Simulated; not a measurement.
# From PBE to G0W0: MgI2/MgI2 (1T bilayer), part 2 of 2

How far does one-shot GW move the PBE gap of MgI2/MgI2 (1T bilayer)?

PBE, then G0W0 on it, plane waves, PAW. Known limits of the many-body steps: not at the basis limit; coarse mesh for a sheet; no spin-orbit coupling.

So far. Step 3 (Bands along the symmetry lines): The gap is indirect, with the least direct gap 0.41 eV higher.

## 4. G0W0 on the 3×3×1 mesh

Now the one-shot GW correction: screening in the RPA, then the self-energy of the levels asked for.

This step: G0W0 on PBE, plane waves, PAW.

File input.yaml:

```yaml
crystal:
  lattice:
    - [4.1287607801, 0.0, 0.0]
    - [-2.06438039, 3.5756117217, 0.0]
    - [0.0, 0.0, 43.6]
  atoms:
    - { symbol: Mg, position: [0.0, 0.0, 0.4215036239] }
    - { symbol: I, position: [0.3333333333, 0.6666666667, 0.4599560001] }
    - { symbol: I, position: [0.6666666667, 0.3333333333, 0.3829690009] }
    - { symbol: Mg, position: [0.3333333333, 0.6666666667, 0.5785012685] }
    - { symbol: I, position: [0.0, 0.0, 0.6170309991] }
    - { symbol: I, position: [0.6666666667, 0.3333333333, 0.540040629] }
  periodic: [true, true, false]
kpoints:
  mp_grid: { grid: [3, 3, 1] }
hamiltonian:
  xc: pbe
scf:
  occupations: { method: fixed }
  convergence: { dr2_threshold: 1.0e-10 }
gw:
  n_empty_bands: 949
  ecut_chi: 75.0
  qp_bands: [v2, c2]
  qp_kpoints: band_edges
  screening: { model: contour_deformation }
```

Command:

```sh
$ dft run input.yaml --threads 4 --pin off --max-ram 17510MiB --backend cpu --events-out ev --progress --plain --runs-dir out
```

Numbers of over 12 decimals in the logs are rounded to 6 here.

Log:

```text
[...]
Crystal: 6 atoms, lattice volume = 643.660 Å³
Basis set: ecut = 420 eV, 12409 PW (Γ)
Bands: 53, of which v1, the nominal top of the filled ones, is band 44 counted from 1 (43 counted from 0)
Symmetry: 6 space group operations
[...]
k-points: 3 of 9 (time reversal used)
[...]
SCF iter   1: F=—  HF=-33905.285183 eV  |F-HF|=—  |Δ(HF+E_count)|=         —  Δρ=5.55e-4  dr2=5.10e-3  ethr=1.77e-3  ⟨swp⟩=8.3  Hψ=690  notcnv=0  defer=20
[...]
SCF iter  11: F=-33905.282278 eV  HF=-33905.282278 eV  |F-HF|=1.31e-10  |Δ(HF+E_count)|=  4.80e-10  Δρ=2.43e-8  dr2=5.26e-12  ethr=1.00e-12  ⟨swp⟩=38.0  Hψ=1181  notcnv=0
the search or the solves at the SCF's close seem to have found levels that the self-consistency loop had missed (the run counts 1). By its estimate they hold under 1e-12 electrons; where the run keeps them, the occupations were computed again with them
SCF 1 converged in 11 iterations: F = -33905.282278 eV  dr2 = 5.26e-12
[...]
G₀W₀ screening: q 1/3
[... further progress lines ...]
[...]
SCF converged after 11 iterations
Free energy (F): -33905.282278 eV
[...]
Internal energy: -33905.282278 eV  (E = F + TS)
E sigma→0 (E₀):  -33905.282278 eV
Fermi energy:    -6.294252 eV
[...]
--- Band table (eV) ---
  k-point 0: bands = [... 40 lower, -6.3486, -6.3486, -6.2943, -6.2943, -2.3511, -1.8631 (-1.8631°), -1.4074 (-1.4074°), -1.3439 (-1.3439°), ... 5 higher]
  k-point 1: bands = [... 40 lower, -7.0504, -6.7688, -6.7286, -6.6126, -2.3106, -2.1901, -0.9642, -0.7440, ... 5 higher]
  k-point 2: bands = [... 40 lower, -7.3210, -7.1424, -7.1329, -6.9626, -1.9587, -1.9035, -0.2476, 0.0283, ... 5 higher]
  ° read free of the cell's end (the report's vacuum.weakly_bound_levels)
--- G₀W₀: contour deformation, 6 samples at zero and on the imaginary axis and 1 off it, 9 q-points, 949 empty bands' worth ---
  eigenvalues of the whole cell's RPA ε∞ on this k-mesh (on a slab, of 1 + 4πα/V) = 1.2286, 2.3194, 2.3194; static W/v taken at q = 0 is 0.515973
  gw.qp_kpoints: band_edges: 3 of 3 stored k-points solved, in 1 pass; an edge of the gap read off the rows below is read off those points alone
    ik  band        ε_KS         Σx   Σc(E_QP)       V_xc       Z   E_QP_lin       E_QP  E_QP is
     0    43     -6.2943   -17.9449     1.7681   -15.0787  0.7866    -7.4111    -7.3923  root
     0    44     -6.2943   -17.9449     1.7681   -15.0787  0.7866    -7.4111    -7.3923  root
     0    45     -2.3511    -6.7902    -3.4087   -10.8558  0.8177    -1.6888    -1.6943  root
     0    46     -1.8631    -6.7380    -3.4530   -10.9549  0.8136    -1.0910    -1.0993  root
     1    43     -6.7286   -17.5249     1.8436   -14.5343  0.7828    -7.8978    -7.8755  root
     1    44     -6.6126   -17.6281     1.8106   -14.7039  0.7846    -7.7463    -7.7262  root
     1    45     -2.3106    -6.4259    -3.4771   -10.5927  0.8061    -1.6146    -1.6209  root
     1    46     -2.1901    -6.3068    -3.5081   -10.5162  0.8055    -1.4822    -1.4889  root
     2    43     -7.1329   -16.9568     1.8604   -13.9760  0.7822    -8.2743    -8.2532  root
     2    44     -6.9626   -17.1378     1.8057   -14.2231  0.7836    -8.0920    -8.0715  root
     2    45     -1.9587    -6.7923    -3.4126   -10.8967  0.8053    -1.2605    -1.2669  root
     2    46     -1.9035    -7.0071    -3.4365   -11.1626  0.8041    -1.1775    -1.1845  root
```

It took 11 min on 4 threads of Arm Neoverse V1, shared host; peak memory 13 GiB; 42 min of CPU time.

This step gave:

| Quantity | Value |
| --- | --- |
| bands summed | 993 |
| plane waves in the screening matrix | 895 |
| q-points in the mesh | 9 |
| G0W0 gap on the mesh | 5.698 eV |
| k of the valence top | 0, 0, 0 |
| k of the conduction bottom | 0, 0, 0 |
| starting gap on the mesh | 3.943 eV |
| Z at the valence top | 0.7866 |
| Z at the conduction bottom | 0.8177 |
| least direct G0W0 gap on the computed points | 5.698 eV |

The gap on the mesh goes from 3.94 eV to 5.70 eV, a correction of +1.75 eV. Between the two edge states, bare exchange in place of the xc potential would open the gap by 6.93 eV, and correlation takes back 5.18 eV. The start differs from the 3.54 eV found before because this mesh misses an edge.

Limits: finite bands, cutoff and mesh; coarse mesh for a sheet; no spin-orbit coupling. v1 is the top filled band, c1 the lowest empty one. Levels before and after the correction, in eV, zero at the valence-band top of each column:

```tsv
	conduction bottom	valence top
Kohn-Sham	3.94	0.00
G0W0	5.70	0.00
```

```tsv
	level	occupation	energy (eV)
Kohn-Sham	Γ v2-v1	2	0.000
Kohn-Sham	Γ c1	0	3.943
Kohn-Sham	Γ c2	0	4.431
G0W0	Γ v2-v1	2	0.000
G0W0	Γ c1	0	5.698
G0W0	Γ c2	0	6.293
```

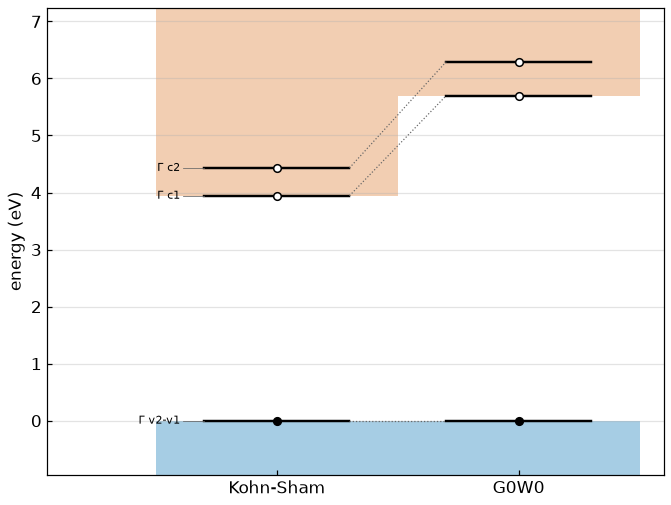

Levels before and after the correction. Shaded: valence and conduction bands. Filled marks are occupied levels, open marks empty ones.

The parts of the quasiparticle energy at the two band edges (eV; QP = start + Σx + Σc − Vxc):

```tsv
run	edge	start	Σx	Σc	Vxc	Z	QP
G0W0	valence top	-6.29	-17.94	1.77	-15.08	0.79	-7.39
G0W0	conduction bottom	-2.35	-6.79	-3.41	-10.86	0.82	-1.69
```

## 5. Spin-orbit coupling

The many-body steps leave out spin-orbit coupling, so its effect is taken from a two-component run, with twice the bands.

This step: DFT, PBE with spin-orbit coupling, plane waves, PAW.

input.yaml, the sections that differ from step 4:

```yaml
kpoints:
  mp_grid: { grid: [6, 6, 1] }
  band_path:
    path: [[0.0, 0.0, 0.0], [0.5, 0.0, 0.0], [0.3333333333, 0.3333333333, 0.0]]
    npoints: 1
scf:
  occupations: { method: fixed }
  n_extra_bands: 12
magnetization:
  noncollinear: true
  spin_orbit: true
output:
  eigenvalues: true
  forces: true
  stress: true
  write_density: true
  write_potential: true
  elf: true
  volumetric_format: npy
# crystal, hamiltonian: as in step 4
# gw: removed
```

Log:

```text
[...]
non-collinear run that drives no moment, with spin-orbit: no starting moment large enough to seed its density (crystal.atoms[].spin), no starting occupations that ask for one, no magnetisation constraint and no magnetic field, so the semilocal B_xc is pinned to zero
Crystal: 6 atoms, lattice volume = 643.660 Å³
Basis set: ecut = 420 eV, 12409 PW (Γ), exchange–correlation on 60×60×600 points (8 copies of the dense FFT grid, shifted against one another)
Bands: 100, of which v1, the nominal top of the filled ones, is band 88 counted from 1 (87 counted from 0)
Symmetry: 6 space group operations + 6 with time reversal
[...]
k-points: 7 of 36 (time reversal used)
Projection manifold: j_resolved (fully-relativistic pseudo-atomic orbitals)
[...]
SCF iter   1: F=—  HF=-33918.050491 eV  |F-HF|=—  |Δ(HF+E_count)|=         —  Δρ=9.38e-3  dr2=1.06e0  dr2_m=0.00e0 (ungated)  ethr=1.23e-3  |M|=0.00e0 ∫|m|=0.00e0 μB  |m|>n=0.0e0 m-floor=0.0e0 τ_xc=0.0e0  β_m=0.30  ⟨swp⟩=2.0  Hψ=3910  notcnv=0  defer=56
[...]
spin=Noncollinear: Resta preconditioning applied to the charge; magnetization (m_x, m_y, m_z) channels mix plain (no charge-response kernel on spin).
SCF iter   2: F=—  HF=-33917.852706 eV  |F-HF|=—  |Δ(HF+E_count)|=   1.98e-1  Δρ=6.36e-3  dr2=4.04e-1  dr2_m=0.00e0 (ungated)  ethr=1.20e-3  |M|=0.00e0 ∫|m|=0.00e0 μB  |m|>n=0.0e0 m-floor=0.0e0 τ_xc=0.0e0  β_m=0.54  ⟨swp⟩=3.3  Hψ=773  notcnv=0  defer=56
[...]
site 1: m = (+0.0000, +0.0000, +0.0000) μB, |m| = 0.0000 μB  (R = 1.20 Å)
  site 2: m = (+0.0000, +0.0000, +0.0000) μB, |m| = 0.0000 μB  (R = 1.20 Å)
  site 3: m = (+0.0000, +0.0000, +0.0000) μB, |m| = 0.0000 μB  (R = 1.20 Å)
  site 4: m = (+0.0000, +0.0000, +0.0000) μB, |m| = 0.0000 μB  (R = 1.20 Å)
  site 5: m = (+0.0000, +0.0000, +0.0000) μB, |m| = 0.0000 μB  (R = 1.20 Å)
Free energy (F): -33917.787066 eV
[...]
Internal energy: -33917.787066 eV  (E = F + TS)
E sigma→0 (E₀):  -33917.787066 eV
Fermi energy:    -5.960499 eV
[...]
--- Forces (eV/Å), atoms counted from 1 ---
  atom   1  Mg     0.00000000     0.00000000    -0.02625132
  atom   2  I     -0.00000000     0.00000000     0.00491449
  atom   3  I      0.00000000    -0.00000000    -0.11419928
  atom   4  Mg     0.00000000    -0.00000000     0.02645436
  atom   5  I      0.00000000    -0.00000000     0.11402240
  atom   6  I     -0.00000000     0.00000000    -0.00494719
  max |Σ_I F_I| component: 6.53e-6 eV/Å
--- 2D stress c σ (N/m, compression-positive) ---
        2.039353      -0.000000       0.000000
       -0.000000       2.039353       0.000000
        0.000000       0.000000       0.000000
  P = ½ c Tr σ = 2.0394 N/m
--- Band table (eV; the first three rows and the last of 7) ---
  k-point 0: bands = [... 84 lower, -6.0173, -6.0173, -5.9605, -5.9605, -2.3583, -2.3583, -1.8694 (-1.8694°), -1.8694 (-1.8694°), ... 8 higher]
  k-point 1: bands = [... 84 lower, -6.3280, -6.3148, -6.1640, -6.1582, -1.6204 (-1.6204°), -1.6154 (-1.6154°), -1.4999 (-1.4999°), -1.4954 (-1.4954°), ... 8 higher]
  k-point 2: bands = [... 84 lower, -6.5728, -6.5603, -6.3959, -6.3911, -2.3193, -2.3079, -2.2006, -2.1878, ... 8 higher]
  k-point 6: bands = [... 84 lower, -7.0503, -7.0267, -6.9576, -6.9091, -1.9740, -1.9734, -1.9141, -1.9036, ... 8 higher]
  ° read free of the cell's end (the report's vacuum.weakly_bound_levels)
[key lines of the parts left out:]
SCF converged after 9 iterations
Magnetization: |M| = 0.0000 μB,  M = (+0.0000, +0.0000, +0.0000) μB
```

Elapsed: 85 s, on 4 threads; peak memory 4.1 GiB; 5.6 min of CPU time.

Numbers from this step:

```
gap                             : 3.189 eV
valence top at                  : Γ
conduction bottom at            : M
least direct gap                : 3.602 eV
cell height                     : 43.60 Å
thickness between outer atoms   : 10.21 Å
ionisation potential (top face) : 5.957 eV
electron affinity (top face)    : 2.768 eV
```

The gap stands −0.36 eV against PBE.

With spin-orbit coupling the PBE gap goes from 3.545 eV to 3.189 eV, a change of −0.356 eV, read at the same corners and edge points and on the mesh. Added to the G0W0 gap, 5.698 eV, it gives 5.342 eV.

## 6. What came out

```yaml
pbe_gap: 3.54 eV, indirect
g0w0_gap_on_the_mesh: 5.70 eV, from k = Γ to k = Γ
with_the_spin_orbit_change: 5.34 eV
gw_settings: 3×3×1 mesh, 949 empty bands, screening to 75 eV
known_limits: not at the basis limit; coarse mesh for a sheet
```

The starting gap on the GW mesh lies 0.40 eV above that of the first step, which used other files or more points, so the gap over the zone is lower by roughly that much. The correction moves the gap on the mesh from 3.94 eV to 5.70 eV (+1.75 eV): the valence edge shifts by −1.10 eV and the conduction edge by +0.66 eV on the run's own scale; in a sheet such absolute shifts are far from their band limit. Z is 0.79 and 0.82 at the edges, as usual for well-defined quasiparticles. The GW step took 11 min, about 31 times the 21 s of the PBE step. The run is at finite bands, cutoff and mesh; with a second rung (427 bands and 41 eV gave 5.51 eV, 993 bands and 75 eV 5.70 eV), a line in one over the bands estimates the limit at 5.84 eV on this mesh. The mesh in the plane is coarse for a sheet; gap and any exciton binding can still move on denser ones.

[Paths, hosts, dates, memory and timing lines, banners, echoed tables and standing remarks are left out of the program output.]

[Logs are printed without paths, hosts, clocks, repeated set-up lines and the standing remarks that a program may print on its own settings, such as how far it seeks lower states.]

[Runs of the session that timed out or met a known fault of the program may be left out.]

[Cells called generated may have been cut or substituted from an entry of the Crystallography Open Database or the Materials Project.]

[Hosts, paths, dates, database ids (printed as entryN), source tags and the programs' standing remarks are cut or masked in the printed files.]
